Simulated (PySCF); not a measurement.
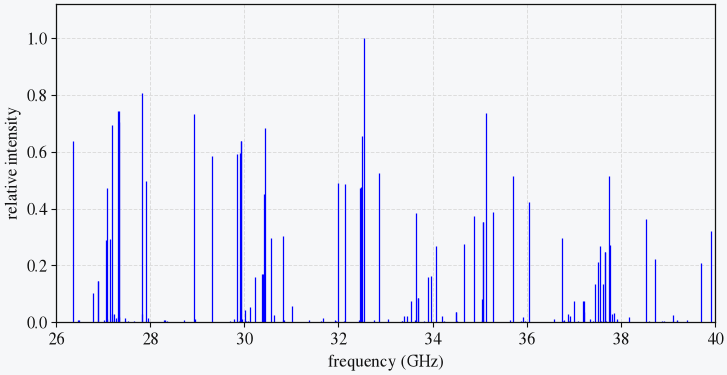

C₃H₆OSSi, SMILES C=C(C=O)S[SiH3]. Simulated rotational absorption lines between 26 and 40 GHz at 3 K: rigid rotor with the equilibrium constants and dipole of one optimised conformer (PBE0-D3(BJ)/def2-SVP, PySCF), commonest isotopes; no centrifugal distortion, hyperfine structure, internal rotation or nuclear-spin weights; lines within 1 MHz of each other are summed.

What are the rotational constants, and what kind of rotor is it?

Answer. Rotational constants A, B, C = 3.648, 1.978, 1.303 GHz; Ray's κ = −0.42, an asymmetric top on the prolate side.

Which dipole components drive the lines?

Answer.
|μa|, |μb|, |μc| = 2.80, 0.45, 0.00 D; a-type lines carry 97 % of the intensity in this range.

Note: coarse grid, loose stop and no frequency check, small forces are noise and the end may be a saddle.

Run time: the PBE0-D3(BJ)/def2-SVP geometry optimisation behind this (12 atoms in its input) took 58 s (wall time) on one thread of Arm Neoverse V2, with a peak memory of 0.53 GiB. The host was shared with other jobs.
